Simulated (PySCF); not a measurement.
**C5H8: spin–spin coupling calculation**

The run: spin–spin coupling calculation of C5H8 (1,3-Butadiene, 2-methyl-), SMILES C=CC(=C)C. Method and program: B3LYP/6-31G* H:pcJ-1 indirect spin-spin coupling, non-relativistic, gas phase (PySCF 2.14.0).

The geometry comes from this level: PBE0-D3(BJ)/def2-SVP.

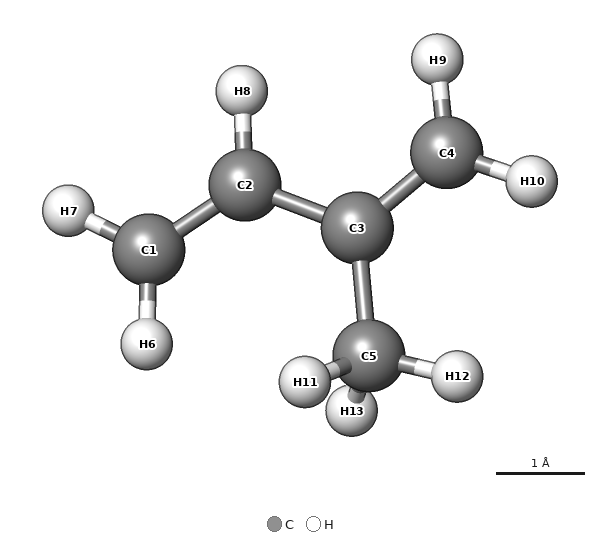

*The structure as given in the input (ball-and-stick view, seen at a tilt; atoms are numbered from 1 in the order of the input).*

Bond lengths as drawn: C–C 1.34 to 1.50 Å and C–H 1.09 to 1.10 Å.

### Input file
```
{"job": {"xc": "B3LYP", "basis": {"default": "6-31G*", "H": "pcJ-1"}, "nuclei": ["H", "F", "P", "Si", "B"], "kind": "j"}, "charge": 0, "multiplicity": 1}
C      1.770763    -0.812978     0.349876
C      0.938814     0.225433     0.507019
C     -0.412431     0.336327    -0.049389
C     -1.137490     1.444347     0.184455
C     -0.946029    -0.800098    -0.869966
H      1.493203    -1.697244    -0.230026
H      2.765807    -0.812002     0.800918
H      1.273700     1.083690     1.100928
H     -0.738735     2.266749     0.785283
H     -2.147817     1.561447    -0.215946
H     -0.308836    -0.984796    -1.750474
H     -1.966007    -0.594617    -1.221447
H     -0.963995    -1.735384    -0.286920
```

The first line tells a small driver script what to run in PySCF; the rest is the geometry in Å.

Machine: 1 CPU thread, shared host.

Launched with:
```bash
OMP_NUM_THREADS=1 python <driver script> task.json out
```

### Output
```
coarse grid: 10392 points
cycle   1  E = -195.3099181024  dE =  3.571e-01  |g| = 4.118e-01  |ddm| = 2.998e+00
cycle   2  E = -195.3070178036  dE =  2.900e-03  |g| = 4.269e-01  |ddm| = 8.287e-01
cycle   3  E = -195.3586885521  dE = -5.167e-02  |g| = 2.925e-02  |ddm| = 4.638e-01
cycle   4  E = -195.3587017225  dE = -1.317e-05  |g| = 2.864e-02  |ddm| = 5.133e-02
cycle   5  E = -195.3589138315  dE = -2.121e-04  |g| = 5.535e-03  |ddm| = 2.689e-02
cycle   6  E = -195.3589212008  dE = -7.369e-06  |g| = 1.399e-03  |ddm| = 5.664e-03
final grid: 99016 points
cycle   7  E = -195.3199503527  dE = -3.159e-05  |g| = 6.229e-03  |ddm| = 2.548e-02
cycle   8  E = -195.3199466182  dE =  3.735e-06  |g| = 7.303e-03  |ddm| = 1.192e-02
cycle   9  E = -195.3199606375  dE = -1.402e-05  |g| = 1.176e-03  |ddm| = 6.881e-03
cycle  10  E = -195.3199610012  dE = -3.637e-07  |g| = 2.700e-04  |ddm| = 1.247e-03
cycle  11  E = -195.3199610206  dE = -1.941e-08  |g| = 8.780e-05  |ddm| = 3.198e-04
cycle  12  E = -195.3199610228  dE = -2.146e-09  |g| = 1.582e-05  |ddm| = 9.315e-05
cycle  13  E = -195.3199610228  dE = -5.718e-11  |g| = 5.863e-06  |ddm| = 1.746e-05
```

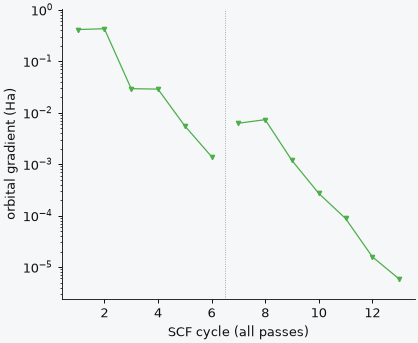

*Convergence of the self-consistent field: orbital gradient against the SCF cycle. The dotted line marks the change from a coarse to the final integration grid.*

The first 6 cycles use a coarse grid, the final grid takes over at cycle 7, and the field converges after 13 cycles in all.

```
converged SCF energy = -195.3199610228

Indirect spin-spin couplings (Hz)
  i      j    bonds     total        FC       PSO       DSO        SD
  5 H    6 H    2      0.760     1.423     2.719    -3.382         -
  5 H    7 H    3     17.432    18.969     1.635    -3.171         -
  5 H    8 H    5      0.594     1.051     0.837    -1.294         -
  5 H    9 H    5      0.729     1.109     0.759    -1.139         -
  5 H   10 H    5      1.166     0.617    -1.165     1.713         -
  5 H   11 H    5     -0.332    -0.017     0.786    -1.101         -
  5 H   12 H    5      1.150     0.597    -1.173     1.726         -
  6 H    7 H    3     11.769    12.220     0.107    -0.558         -
  6 H    8 H    5      0.910     1.186     0.579    -0.855         -
  6 H    9 H    5      1.341     1.789     0.891    -1.339         -
  6 H   10 H    5      0.461     0.838     0.669    -1.046         -
  6 H   11 H    5     -0.478     0.030     1.025    -1.533         -
  6 H   12 H    5      0.446     0.822     0.668    -1.044         -
  7 H    8 H    4     -0.340    -0.886    -1.086     1.632         -
  7 H    9 H    4     -1.117    -0.488     1.058    -1.687         -
  7 H   10 H    4     -1.459    -0.894     1.055    -1.619         -
  7 H   11 H    4      0.599     1.176     1.209    -1.786         -
  7 H   12 H    4     -1.445    -0.881     1.052    -1.616         -
  8 H    9 H    2      1.861     2.537     2.697    -3.372         -
  8 H   10 H    4     -2.756    -2.141     1.109    -1.724         -
  8 H   12 H    4     -2.664    -2.049     1.111    -1.726         -
  9 H   10 H    4     -3.115    -2.697     0.769    -1.187         -
  9 H   12 H    4     -3.069    -2.646     0.779    -1.202         -
 10 H   11 H    2    -14.331   -13.877     2.053    -2.507         -
 10 H   12 H    2    -19.016   -18.713     2.025    -2.329         -
 11 H   12 H    2    -14.266   -13.811     2.054    -2.509         -
```

### Summary

```json
{"quantity": "outcome", "value": "converged"}
{"quantity": "total energy", "value": "−195.319961 hartree"}
{"quantity": "HOMO", "value": "−6.20 eV"}
{"quantity": "LUMO", "value": "−0.61 eV"}
{"quantity": "dipole moment", "value": "0.22 D"}
{"quantity": "wall time", "value": "12 s"}
{"quantity": "peak memory", "value": "0.73 GiB"}
```

Hardware: one thread of Intel Xeon Platinum 8488C. The machine was shared with other jobs.
